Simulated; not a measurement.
**Single-point calculation, with input and output: CH₅ClFNSi₂**

- system: CH₅ClFNSi₂, SMILES FC(=N[SiH3])[SiH2]Cl
- method: RKS PBE1PBE/6-31++G**

The geometry comes from this level: PBE0-D4/def2-TZVP.

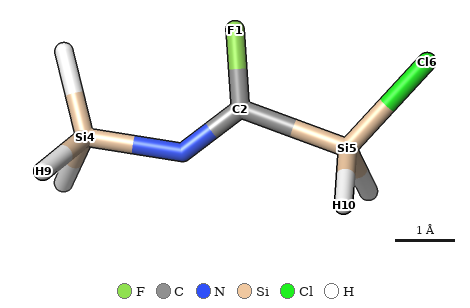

The input geometry (stick view, seen on its broad side; atoms are numbered from 1 in the order of the input).

### The input
```yaml
crystal:
  periodic: [false, false, false]
  atoms:
    - {symbol: F, position_ang: [-1.106170, 1.318563, 0.172286]}
    - {symbol: C, position_ang: [-0.157084, 0.444910, -0.218872]}
    - {symbol: N, position_ang: [0.117099, -0.587090, 0.408834]}
    - {symbol: Si, position_ang: [-0.496844, -1.301730, 1.819877]}
    - {symbol: Si, position_ang: [0.806013, 0.984109, -1.836750]}
    - {symbol: Cl, position_ang: [0.276243, 2.824309, -2.501259]}
    - {symbol: H, position_ang: [-1.702226, -0.580121, 2.379377]}
    - {symbol: H, position_ang: [-0.922191, -2.683084, 1.365096]}
    - {symbol: H, position_ang: [0.581518, -1.437923, 2.821481]}
    - {symbol: H, position_ang: [2.294219, 0.911938, -1.469744]}
    - {symbol: H, position_ang: [0.489101, -0.018558, -2.896568]}
basis:
  gaussian: {orbitals: "6-31++G**"}
hamiltonian: {xc: {name: PBE1PBE}}
output: {forces: true}
```

Launched with:
```bash
dft run in.yaml --threads 4 --pin off --events-out ev --progress --plain --max-ram 10444MiB
```

### Output
```
Error: YAML parse error: error: line 17 column 19: hamiltonian.xc: no functional is named "PBE1PBE"; the names, which are not case-sensitive, are SVWN5, SPW92, PBE, PBE0, PBEsol, revPBE, revPBE0, RPBE, rPW86-PBE, HSE06, wPBEh, LC-wPBE, HISS, HF, BLYP, B3LYP, B3LYP5, BHLYP, CAM-B3LYP, r2SCAN, r2SCANh, r2SCAN0, r2SCAN50, B97, wB97, wB97X, wB97X-V, B97M-V, wB97M-V, B2PLYP, B2GP-PLYP, PBE0-DH, PBE-QIDH
  --> <input>:17:19
   |
15 | basis:
16 |   gaussian: {orbitals: "6-31++G**"}
17 | hamiltonian: {xc: {name: PBE1PBE}}
   |                   ^ hamiltonian.xc: no functional is named "PBE1PBE"; the names, which are not case-sensitive, are SVWN5, SPW92, PBE, PBE0, PBEsol, revPBE, revPBE0, RPBE, rPW86-PBE, HSE06, wPBEh, LC-wPBE, HISS, HF, BLYP, B3LYP, B3LYP5, BHLYP, CAM-B3LYP, r2SCAN, r2SCANh, r2SCAN0, r2SCAN50, B97, wB97, wB97X, wB97X-V, B97M-V, wB97M-V, B2PLYP, B2GP-PLYP, PBE0-DH, PBE-QIDH
18 | output: {forces: true}
   |
```

### What the run reported

- outcome: refused by the program
- hardware: 4 threads of Intel Xeon, 15 GiB of memory available, shared host

### Diagnosis

A setting was made wrong on purpose: method. The program refused the input: “YAML parse error: error: line 17 column 19: hamiltonian.xc: no functional is named "PBE1PBE" …”

Run time: the run behind this (11 atoms in its input) lasted 0.05 s of wall time on 4 threads of Intel Xeon 6975P-C. The machine was shared, and the program was a development build.
